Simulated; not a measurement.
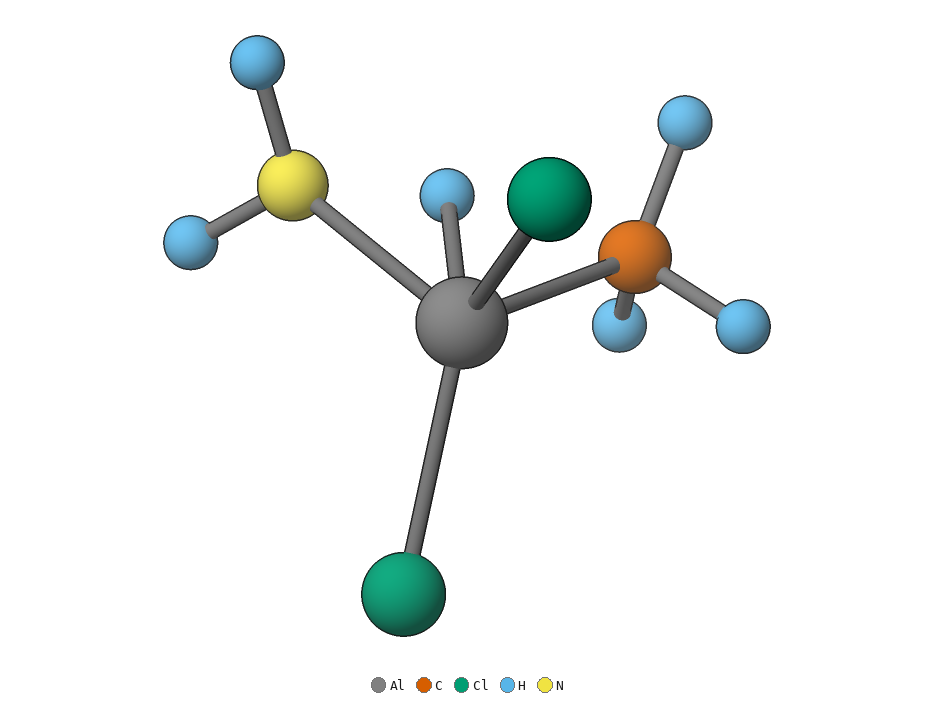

Geometry: start. Properties computed with RKS PBE0-D4/def2-SVP.

> What is the dipole moment?

4.18 D.

The PBE0-D4/def2-SVP run behind this (11 atoms in its input) took 45 s on 8 threads of Arm Neoverse V1. The host was shared, so the time is rough. The program was a development build.
